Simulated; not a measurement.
## Geometry relaxation of Rb₄Gd₃Se₆ (part 1 of 3)

The run: geometry relaxation of Rb₄Gd₃Se₆ (defect cell, 13 atoms in the cell). Method and program: DFT PBEsol+U, scalar-relativistic, plane waves, PAW, Ueff = 3 eV on Gd f, spin-polarised.

It belongs to a series of runs on one base structure; here: V_Gd+V_Se+V_Se, charge +0, atoms relaxed at the host's cell. Figures and captions count atoms from 1; the log counts them from 0 in places.

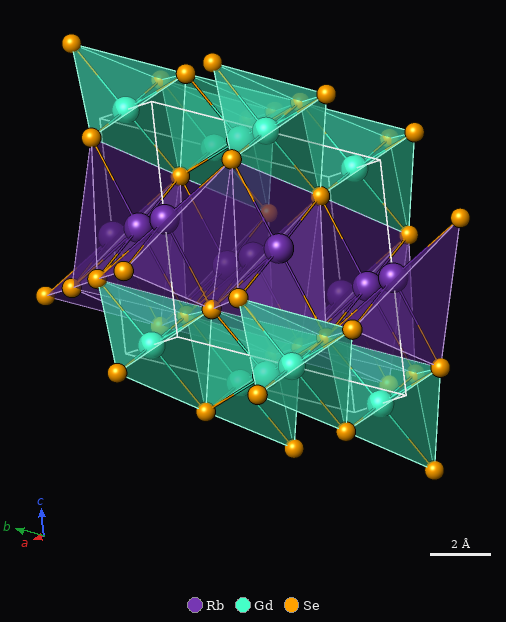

Fig. 1: The structure as given in the input (polyhedral view of the cell of the calculation, seen at an oblique angle; polyhedra are completed across the faces of the cell). An atom can appear more than once, as a periodic image.

## The input
```yaml
crystal:
  lattice:
    - [4.2143917558, 7.299540644, 1.6e-09]
    - [-4.2143917558, 7.299540644, 1.6e-09]
    - [0.0, 4.8663604276, 7.8554868163]
  atoms:
    - { symbol: Rb, position: [0.5, 0.5, 0.5] }
    - { symbol: Rb, position: [0.5, 0.0, 0.5] }
    - { symbol: Rb, position: [0.0, 0.5, 0.5] }
    - { symbol: Rb, position: [0.0, 0.0, 0.5] }
    - { symbol: Gd, position: [0.0, 0.5, 0.0], spin: 7.67 }
    - { symbol: Gd, position: [0.5, 0.0, 0.0], spin: 7.67 }
    - { symbol: Gd, position: [0.5, 0.5, 0.0], spin: 7.67 }
    - { symbol: Se, position: [0.7329112079, 0.7329112079, 0.8012663764] }
    - { symbol: Se, position: [0.2338833522, 0.2327707581, 0.8053043569] }
    - { symbol: Se, position: [0.2670887921, 0.2670887921, 0.1987336236] }
    - { symbol: Se, position: [0.2718226928, 0.7661825107, 0.1955784046] }
    - { symbol: Se, position: [0.7640369853, 0.266398288, 0.196671161] }
    - { symbol: Se, position: [0.77619955, 0.7607436763, 0.2077647707] }
  host:
    lattice:
      - [2.1071958779, 1.2165901057, 7.8554868155]
      - [-2.1071958779, 1.2165901057, 7.8554868155]
      - [0.0, -2.4331802163, 7.8554868147]
    atoms:
      - { symbol: Rb, position: [0.5, 0.5, 0.5] }
      - { symbol: Gd, position: [0.0, 0.0, 0.0] }
      - { symbol: Se, position: [0.2670887921, 0.2670887921, 0.2670887921] }
      - { symbol: Se, position: [0.7329112079, 0.7329112079, 0.7329112079] }
basis:
  ecutwfc: 420
  xc_grid: 2
kpoints:
  mp_grid: { grid: [2, 2, 2], shift: [0.0, 0.0, 0.0] }
hamiltonian:
  xc: pbesol
  hubbard: { sites: [{ species: Gd, l: f, u_eff: 3.0 }] }
scf:
  occupations: { method: gaussian, width: 0.02 }
  lower_state_search: "off"
output:
  forces: true
  stress: false
  eigenvalues: true
  populations: true
  hubbard: { sites: [{ species: Gd, l: f }] }
  charged_corrections: { defect_position: [0.0, 0.0, 0.0] }
  write_density: true
  write_potential: true
  elf: true
  volumetric_format: npy
magnetization:
  spin_polarized: true
relax:
  adjacent_minimum: "off"
  f_tol: 0.03
  max_steps: 40
```

Launch command:
```bash
dft run input.yaml --threads 8 --pin off --max-ram 14336MiB --backend cpu --events-out ev --progress --plain --runs-dir out
```

## What the program printed
```
Rb: projections on atomic orbitals take those of the free atom [Ar 3d10] 4s2 4p6 5s1, of charge +0.00 (hamiltonian.pseudopotentials.projection_atoms); the dataset's partial waves leave at most 2.5e-6 of an orbital's norm unspanned inside its sphere
Gd: projections on atomic orbitals take those of the free atom [Kr 4d10] 4f7 5s2 5p6 5d1 6s2, of charge +0.00 (hamiltonian.pseudopotentials.projection_atoms); the dataset's partial waves leave at most 2.5e-4 of an orbital's norm unspanned inside its sphere
Se: projections on atomic orbitals take those of the free atom [Ar] 3d10 4s2 4p4, of charge +0.00 (hamiltonian.pseudopotentials.projection_atoms); the dataset's partial waves leave at most 2.3e-6 of an orbital's norm unspanned inside its sphere
Engine: dft, aarch64-unknown-linux-gnu
Pseudopotentials: kind: paw
Pseudopotential: Rb, paw, valence charge 9, recommended cutoff 420 eV (normal), Rb.paw
Pseudopotential: Gd, paw, valence charge 18, recommended cutoff 420 eV (normal), Gd.paw
Pseudopotential: Se, paw, valence charge 16, recommended cutoff 420 eV (normal), Se.paw
Functional definition: PBEsol
  exchange = pbesol_x
  correlation = pbesol_c
Crystal: 13 atoms, lattice volume = 483.319 Å³
Basis set: ecut = 420 eV, 9453 PW (Γ), exchange–correlation on 120×120×128 points (8 copies of the dense FFT grid, shifted against one another)
Bands: 126, of which v1, the nominal top of the filled ones, is band 93 counted from 1 (92 counted from 0)
Symmetry: 1 space group operations
Space group: P1 (ITA 1), of the structure as read, at distance tolerance 7.8e-5 Å
Magnetic group: BNS 1.1 (UNI 1), of the structure as read, at distance tolerance 7.8e-5 Å
k-points: 8
Non-local potential: Rb, projectors of the file, l = 0: 3, l = 1: 2, l = 2: 2
Non-local potential: Gd, projectors of the file, l = 0: 3, l = 1: 2, l = 2: 2, l = 3: 3
Non-local potential: Se, projectors of the file, l = 0: 2, l = 1: 2, l = 2: 3, l = 3: 1
PAW form: soft (Blöchl's): semilocal exchange-correlation on the pseudo side does not see the compensation charge
PAW frozen core: Rb, regenerated for the run's functional, and the local potential with it (the file was generated under x = pbe(κ = 0.804, μ = 0.2195149727645171), c = pbe(β = 0.06672455060314922))
PAW frozen core: Gd, regenerated for the run's functional, and the local potential with it (the file was generated under x = pbe(κ = 0.804, μ = 0.2195149727645171), c = pbe(β = 0.06672455060314922))
PAW frozen core: Se, regenerated for the run's functional, and the local potential with it (the file was generated under x = pbe(κ = 0.804, μ = 0.2195149727645171), c = pbe(β = 0.06672455060314922))
PAW one-centre angular grid: Rb, 110 points (default); XC on 64 Gauss nodes
PAW one-centre angular grid: Gd, 590 points (default); XC on 64 Gauss nodes
PAW one-centre angular grid: Se, 590 points (default); XC on 64 Gauss nodes
Initial density: superposition of atomic densities (chi_scale 0.1, normalization cell, long waves kept (reshape's long-wave potential 0.13 eV rms))
Starting moments: Σ|m| = 23.01 μB on 3 of 13 sites
Initial wavefunctions: pseudopotential atomic-orbital guess
Functional: x = pbesol(κ = 0.804, μ = 0.12345679012345678), c = pbesol(β = 0.046)
SCF iter   1: F=—  HF=-73127.206126 eV  |F-HF|=—  |Δ(HF+E_count)|=         —  Δρ=2.84e-1 (↑1.18e-1 ↓2.84e-1)  dr2=1.03e3  dr2_m=4.52e1  M=8.457 μB ∫|m|=8.717 μB  β_m=0.30  ethr=3.10e-3  ⟨swp⟩=6.5  Hψ=7508  notcnv=0  defer=60
preconditioner: auto → Kerker (q_TF=auto, 2.327 Å⁻¹)  [metal: Δε(μ)=0.002 eV  Ē_g=8.988 eV  σ=0.020 eV  W_gap=0.04  n_scr=106 (ndim 8)  ℏωp=16.4 eV  f_vac=0.073  D(μ)=111.34/eV (n_scr^D=2212)]
spin=Collinear: Kerker preconditioning applied to the charge; magnetization (m = ρ↑ − ρ↓) channel mixes plain (no charge-response kernel on spin).
SCF iter   2: F=—  HF=-73321.828554 eV  |F-HF|=—  |Δ(HF+E_count)|=    1.95e2  Δρ=4.05e-1 (↑4.05e-1 ↓1.94e-1)  dr2=2.06e3  dr2_m=5.69e1  M=3.266 μB ∫|m|=3.674 μB  β_m=0.30  ethr=3.10e-3  ⟨swp⟩=11.9  Hψ=8648  notcnv=0  defer=314
SCF iter   3: F=—  HF=-73134.614071 eV  |F-HF|=—  |Δ(HF+E_count)|=    1.87e2  Δρ=2.38e-1 (↑2.28e-1 ↓2.38e-1)  dr2=1.10e3  dr2_m=5.37e1  M=7.949 μB ∫|m|=8.753 μB  β_m=0.30  ethr=3.10e-3  ⟨swp⟩=5.8  Hψ=5368  notcnv=0  defer=302
SCF iter   4: F=—  HF=-73106.314911 eV  |F-HF|=—  |Δ(HF+E_count)|=    2.83e1  Δρ=1.91e-1 (↑9.86e-2 ↓1.91e-1)  dr2=7.39e1  dr2_m=8.66e1  M=19.998 μB ∫|m|=20.581 μB  β_m=1.00  ethr=3.10e-3  ⟨swp⟩=8.1  Hψ=5708  notcnv=0  defer=342
SCF iter   5: F=—  HF=-73106.006552 eV  |F-HF|=—  |Δ(HF+E_count)|=   3.08e-1  Δρ=2.39e-1 (↑5.44e-2 ↓2.39e-1)  dr2=5.42e2  dr2_m=4.09e1  M=13.672 μB ∫|m|=14.965 μB  β_m=0.30  ethr=3.10e-3  ⟨swp⟩=6.1  Hψ=5591  notcnv=0  defer=287
SCF iter   6: F=—  HF=-73107.049029 eV  |F-HF|=—  |Δ(HF+E_count)|=    1.04e0  Δρ=1.89e-1 (↑8.21e-2 ↓1.89e-1)  dr2=4.80e2  dr2_m=1.31e1  M=14.273 μB ∫|m|=14.911 μB  β_m=0.30  ethr=3.10e-3  ⟨swp⟩=4.6  Hψ=4741  notcnv=0  defer=280
SCF iter   7: F=—  HF=-73147.007183 eV  |F-HF|=—  |Δ(HF+E_count)|=    4.00e1  Δρ=3.04e-1 (↑1.96e-1 ↓3.04e-1)  dr2=1.22e3  dr2_m=8.08e1  M=7.750 μB ∫|m|=8.324 μB  β_m=0.30  ethr=3.10e-3  ⟨swp⟩=7.6  Hψ=5168  notcnv=0  defer=321
SCF iter   8: F=—  HF=-73124.380111 eV  |F-HF|=—  |Δ(HF+E_count)|=    2.26e1  Δρ=1.88e-1 (↑1.88e-1 ↓1.49e-1)  dr2=6.14e2  dr2_m=1.81e1  M=15.293 μB ∫|m|=15.508 μB  β_m=0.30  ethr=3.10e-3  ⟨swp⟩=5.8  Hψ=4527  notcnv=0  defer=312
SCF iter   9: F=—  HF=-73104.076822 eV  |F-HF|=—  |Δ(HF+E_count)|=    2.03e1  Δρ=1.25e-1 (↑1.25e-1 ↓5.82e-2)  dr2=1.29e2  dr2_m=1.87e1  M=17.484 μB ∫|m|=17.747 μB  β_m=1.00  ethr=3.10e-3  ⟨swp⟩=4.4  Hψ=4604  notcnv=0  defer=306
SCF iter  10: F=—  HF=-73104.237121 eV  |F-HF|=—  |Δ(HF+E_count)|=   1.60e-1  Δρ=9.96e-2 (↑8.26e-2 ↓9.96e-2)  dr2=8.15e0  dr2_m=3.60e1  M=21.497 μB ∫|m|=21.716 μB  β_m=0.30  ethr=3.10e-3  ⟨swp⟩=4.6  Hψ=3952  notcnv=0  defer=306
SCF iter  11: F=—  HF=-73109.969858 eV  |F-HF|=—  |Δ(HF+E_count)|=    5.73e0  Δρ=7.77e-2 (↑5.63e-2 ↓7.77e-2)  dr2=8.83e0  dr2_m=1.91e1  M=21.750 μB ∫|m|=22.008 μB  β_m=0.30  ethr=3.10e-3  ⟨swp⟩=2.7  Hψ=2605  notcnv=0  defer=288
SCF iter  12: F=—  HF=-73118.946030 eV  |F-HF|=—  |Δ(HF+E_count)|=    8.98e0  Δρ=7.56e-2 (↑7.56e-2 ↓6.48e-2)  dr2=1.01e2  dr2_m=1.32e0  M=19.023 μB ∫|m|=19.665 μB  β_m=1.00  ethr=3.10e-3  ⟨swp⟩=5.6  Hψ=4137  notcnv=0  defer=275
SCF iter  13: F=—  HF=-73113.651233 eV  |F-HF|=—  |Δ(HF+E_count)|=    5.29e0  Δρ=6.26e-2 (↑3.71e-2 ↓6.26e-2)  dr2=8.26e0  dr2_m=9.99e0  M=21.750 μB ∫|m|=22.315 μB  β_m=1.00  ethr=3.10e-3  ⟨swp⟩=3.8  Hψ=3951  notcnv=0  defer=291
SCF iter  14: F=—  HF=-73111.257268 eV  |F-HF|=—  |Δ(HF+E_count)|=    2.39e0  Δρ=1.40e-2 (↑7.77e-3 ↓1.40e-2)  dr2=2.73e0  dr2_m=5.72e-2  M=21.750 μB ∫|m|=22.371 μB  β_m=1.00  ethr=3.10e-3  ⟨swp⟩=4.1  Hψ=4775  notcnv=0  defer=268
SCF iter  15: F=—  HF=-73112.261668 eV  |F-HF|=—  |Δ(HF+E_count)|=    1.00e0  Δρ=7.65e-3 (↑6.84e-3 ↓7.65e-3)  dr2=1.52e0  dr2_m=2.88e-3  M=21.750 μB ∫|m|=22.324 μB  β_m=0.30  ethr=1.47e-3  ⟨swp⟩=3.6  Hψ=3919  notcnv=0  defer=267
Mixer restart at iter 15: flushing history
spin-set hold released at iteration 15 (site moments contracting): the magnetisation degrees of freedom join the quasi-Newton model from the next iteration; the mixer history was flushed
SCF iter  16: F=—  HF=-73112.828667 eV  |F-HF|=—  |Δ(HF+E_count)|=   5.67e-1  Δρ=5.06e-3 (↑3.89e-3 ↓5.06e-3)  dr2=6.97e-1  dr2_m=3.09e-3  M=21.751 μB ∫|m|=22.326 μB  β_m=0.65  ethr=8.15e-4  ⟨swp⟩=3.9  Hψ=3157  notcnv=0  defer=268
SCF iter  17: F=—  HF=-73113.504834 eV  |F-HF|=—  |Δ(HF+E_count)|=   6.76e-1  Δρ=3.66e-3 (↑3.66e-3 ↓1.38e-3)  dr2=1.82e-1  dr2_m=8.27e-3  M=21.877 μB ∫|m|=22.415 μB  β_m=0.54  ethr=3.75e-4  ⟨swp⟩=4.8  Hψ=3877  notcnv=0  defer=270
SCF iter  18: F=—  HF=-73113.413784 eV  |F-HF|=—  |Δ(HF+E_count)|=   9.11e-2  Δρ=9.62e-4 (↑9.62e-4 ↓8.63e-4)  dr2=4.83e-2  dr2_m=1.25e-3  M=21.967 μB ∫|m|=22.485 μB  β_m=0.77  ethr=9.81e-5  ⟨swp⟩=4.5  Hψ=4041  notcnv=0  defer=270
preconditioner: auto → Resta (q_TF=auto, 2.327 Å⁻¹)  ε∞=4.0  [insulator: Δε(μ)=0.037 eV  Ē_g=9.475 eV  σ=0.020 eV  W_gap=0.80  n_scr=106 (ndim 8)  ℏωp=16.4 eV  f_vac=0.159  D(μ)=4.28/eV (n_scr^D=14)  ε∞_Penn≈4.0]
spin=Collinear: Resta preconditioning applied to the charge; magnetization (m = ρ↑ − ρ↓) channel mixes plain (no charge-response kernel on spin).
SCF iter  19: F=—  HF=-73113.413676 eV  |F-HF|=—  |Δ(HF+E_count)|=   1.08e-4  Δρ=3.90e-4 (↑3.31e-4 ↓3.90e-4)  dr2=7.44e-3  dr2_m=4.81e-5  M=22.000 μB ∫|m|=22.531 μB  β_m=0.88  ethr=2.60e-5  ⟨swp⟩=3.9  Hψ=3372  notcnv=0  defer=271
SCF iter  20: F=—  HF=-73113.413758 eV  |F-HF|=—  |Δ(HF+E_count)|=   8.22e-5  Δρ=1.87e-4 (↑1.87e-4 ↓1.57e-4)  dr2=1.26e-3  dr2_m=2.08e-5  M=22.000 μB ∫|m|=22.544 μB  β_m=0.84  ethr=4.00e-6  ⟨swp⟩=2.8  Hψ=3610  notcnv=0  defer=271
SCF iter  21: F=—  HF=-73113.413740 eV  |F-HF|=—  |Δ(HF+E_count)|=   1.81e-5  Δρ=1.09e-4 (↑1.09e-4 ↓9.38e-5)  dr2=3.93e-4  dr2_m=5.59e-6  M=22.000 μB ∫|m|=22.543 μB  β_m=0.77  ethr=6.75e-7  ⟨swp⟩=2.8  Hψ=3851  notcnv=0  defer=268
SCF iter  22: F=—  HF=-73113.413757 eV  |F-HF|=—  |Δ(HF+E_count)|=   1.71e-5  Δρ=4.30e-5 (↑4.30e-5 ↓4.30e-5)  dr2=9.63e-5  dr2_m=9.64e-7  M=22.000 μB ∫|m|=22.544 μB  β_m=0.82  ethr=2.11e-7  ⟨swp⟩=2.0  Hψ=3018  notcnv=0  defer=268
SCF iter  23: F=—  HF=-73113.413794 eV  |F-HF|=—  |Δ(HF+E_count)|=   3.75e-5  Δρ=2.86e-5 (↑2.86e-5 ↓2.33e-5)  dr2=3.16e-5  dr2_m=2.82e-7  M=22.000 μB ∫|m|=22.545 μB  β_m=0.77  ethr=5.18e-8  ⟨swp⟩=2.0  Hψ=3458  notcnv=0  defer=268
SCF iter  24: F=-73113.413807 eV  HF=-73113.413804 eV  |F-HF|=2.78e-6  |Δ(HF+E_count)|=   1.02e-5  Δρ=1.05e-5 (↑1.05e-5 ↓7.23e-6)  dr2=5.56e-6  dr2_m=5.58e-8  M=22.000 μB ∫|m|=22.545 μB  ethr=1.21e-8  ⟨swp⟩=22.4  Hψ=24388  notcnv=0
SCF 1 converged in 24 iterations: F = -73113.413807 eV  dr2 = 5.56e-6
  greatest PAW one-centre occupation: 1.000 electrons in one spin orbital (limit 2), on the Se atom at site 10 (counted from 0), in its partial waves of l = 2
relax step   1: F+E_penalty+E_count = -73113.41380720 eV  Δ(F+E_penalty+E_count) = +0.000e0 eV  max|allowed force component| = 1.760e0 eV/Å  Δτ_max = 0.0000 Å  (24 SCF iters, dr2 threshold 2.25e-5 eV, accepted)
Initial density: handed on by an earlier stage of this run
Starting moments: Σ|m| = 23.01 μB on 3 of 13 sites; this step starts from the density that it was given
Initial wavefunctions: those handed on with the density
iter 1 solved again at ethr=2.04e-4 eV; its pass at ethr=3.10e-3 eV (dr2=3.79e-1 eV) is discarded
SCF iter   1: F=—  HF=-73110.194103 eV  |F-HF|=—  |Δ(HF+E_count)|=         —  Δρ=5.21e-2 (↑4.68e-2 ↓5.21e-2)  dr2=3.92e-1  dr2_m=1.08e1  M=21.764 μB ∫|m|=22.354 μB  β_m=0.30  ethr=2.04e-4  ⟨swp⟩=1.5  Hψ=7186  notcnv=0  defer=273
preconditioner: auto → none  [metal: Δε(μ)=0.020 eV  Ē_g=9.544 eV  σ=0.020 eV  W_gap=0.49  n_scr=106 (ndim 8)  ℏωp=16.4 eV  f_vac=0.168  D(μ)=9.02/eV (n_scr^D=58)]
SCF iter   2: F=—  HF=-73112.038378 eV  |F-HF|=—  |Δ(HF+E_count)|=    1.84e0  Δρ=3.78e-2 (↑3.36e-2 ↓3.78e-2)  dr2=5.57e-2  dr2_m=5.61e0  M=21.912 μB ∫|m|=22.466 μB  β_m=0.65  ethr=2.04e-4  ⟨swp⟩=3.0  Hψ=3498  notcnv=0  defer=273
SCF iter   3: F=—  HF=-73114.468524 eV  |F-HF|=—  |Δ(HF+E_count)|=    2.43e0  Δρ=5.85e-3 (↑5.85e-3 ↓3.86e-3)  dr2=1.37e0  dr2_m=3.76e-2  M=21.843 μB ∫|m|=22.333 μB  β_m=0.50  ethr=3.00e-5  ⟨swp⟩=4.6  Hψ=6451  notcnv=0  defer=291
SCF iter   4: F=—  HF=-73114.112933 eV  |F-HF|=—  |Δ(HF+E_count)|=   3.56e-1  Δρ=6.81e-4 (↑6.81e-4 ↓6.35e-4)  dr2=1.24e-2  dr2_m=8.79e-4  M=21.994 μB ∫|m|=22.504 μB  β_m=0.53  ethr=3.00e-5  ⟨swp⟩=4.7  Hψ=5148  notcnv=0  defer=291
SCF iter   5: F=—  HF=-73114.112461 eV  |F-HF|=—  |Δ(HF+E_count)|=   4.72e-4  Δρ=4.67e-4 (↑4.67e-4 ↓4.39e-4)  dr2=1.51e-2  dr2_m=2.17e-4  M=21.984 μB ∫|m|=22.489 μB  β_m=0.46  ethr=6.67e-6  ⟨swp⟩=3.1  Hψ=3453  notcnv=0  defer=291
SCF iter   6: F=—  HF=-73114.109449 eV  |F-HF|=—  |Δ(HF+E_count)|=   3.01e-3  Δρ=1.94e-4 (↑1.94e-4 ↓1.93e-4)  dr2=1.18e-3  dr2_m=7.31e-5  M=21.991 μB ∫|m|=22.496 μB  β_m=0.48  ethr=6.67e-6  ⟨swp⟩=2.4  Hψ=2622  notcnv=0  defer=291
SCF iter   7: F=—  HF=-73114.109130 eV  |F-HF|=—  |Δ(HF+E_count)|=   3.19e-4  Δρ=8.02e-5 (↑7.53e-5 ↓8.02e-5)  dr2=1.12e-4  dr2_m=1.78e-5  M=21.993 μB ∫|m|=22.498 μB  β_m=0.48  ethr=6.34e-7  ⟨swp⟩=2.0  Hψ=2568  notcnv=0  defer=291
SCF iter   8: F=-73114.109105 eV  HF=-73114.109113 eV  |F-HF|=7.30e-6  |Δ(HF+E_count)|=   1.76e-5  Δρ=2.99e-5 (↑2.46e-5 ↓2.99e-5)  dr2=1.13e-5  dr2_m=2.15e-6  M=21.993 μB ∫|m|=22.498 μB  ethr=5.38e-8  ⟨swp⟩=18.6  Hψ=20448  notcnv=0
SCF 2 converged in 8 iterations: F = -73114.109105 eV  dr2 = 1.13e-5
[... from here on the iterations of each SCF are left out, up to the last one ...]
relax step   2: F+E_penalty+E_count = -73114.10910547 eV  Δ(F+E_penalty+E_count) = -6.953e-1 eV  max|allowed force component| = 4.588e-1 eV/Å  Δτ_max = 0.1949 Å  (8 SCF iters, dr2 threshold 1.00e-4 eV, accepted)
preconditioner: auto → Resta (q_TF=auto, 2.327 Å⁻¹)  ε∞=3.9  [insulator: Δε(μ)=0.192 eV  Ē_g=9.604 eV  σ=0.020 eV  W_gap=0.59  n_scr=106 (ndim 8)  ℏωp=16.4 eV  f_vac=0.177  D(μ)=10.21/eV (n_scr^D=58)  ε∞_Penn≈3.9]
spin=Collinear: Resta preconditioning applied to the charge; magnetization (m = ρ↑ − ρ↓) channel mixes plain (no charge-response kernel on spin).
SCF 3 converged in 8 iterations: F = -73114.293296 eV  dr2 = 1.66e-6
relax step   3: F+E_penalty+E_count = -73114.29329642 eV  Δ(F+E_penalty+E_count) = -1.842e-1 eV  max|allowed force component| = 2.620e-1 eV/Å  Δτ_max = 0.1990 Å  (8 SCF iters, dr2 threshold 1.32e-5 eV, accepted)
preconditioner: auto → Resta (q_TF=auto, 2.327 Å⁻¹)  ε∞=3.9  [insulator: Δε(μ)=0.309 eV  Ē_g=9.587 eV  σ=0.020 eV  W_gap=0.51  n_scr=106 (ndim 8)  ℏωp=16.4 eV  f_vac=0.175  D(μ)=8.31/eV (n_scr^D=52)  ε∞_Penn≈3.9]
spin=Collinear: Resta preconditioning applied to the charge; magnetization (m = ρ↑ − ρ↓) channel mixes plain (no charge-response kernel on spin).
SCF 4 converged in 7 iterations: F = -73114.355185 eV  dr2 = 1.55e-6
  Residual-converged pass: ⟨swp⟩=1.0  Hψ=2080  notcnv=0  max |occ|·‖R‖ = 7.0e-9 eV (tolerance 1.0e-8 eV)  dr2=1.55e-6  dr2_m=1.48e-8  dr2_onsite=4.47e-7  max |Δocc| = 1.8e-13
relax step   4: F+E_penalty+E_count = -73114.35518472 eV  Δ(F+E_penalty+E_count) = -6.189e-2 eV  max|allowed force component| = 1.023e-1 eV/Å  Δτ_max = 0.1288 Å  (7 SCF iters, dr2 threshold 4.67e-6 eV, accepted)
preconditioner: auto → Resta (q_TF=auto, 2.327 Å⁻¹)  ε∞=3.9  [insulator: Δε(μ)=0.254 eV  Ē_g=9.591 eV  σ=0.020 eV  W_gap=0.51  n_scr=106 (ndim 8)  ℏωp=16.4 eV  f_vac=0.173  D(μ)=8.63/eV (n_scr^D=52)  ε∞_Penn≈3.9]
spin=Collinear: Resta preconditioning applied to the charge; magnetization (m = ρ↑ − ρ↓) channel mixes plain (no charge-response kernel on spin).
SCF 5 converged in 8 iterations: F = -73114.377536 eV  dr2 = 2.49e-7
```

Time and hardware: the PBEsol+U relaxation behind this (13 atoms in its input) took 3.1 min of wall time on 8 threads of Arm Neoverse N1, with a peak memory of 2.7 GiB. The machine was shared, and the program was a development build.
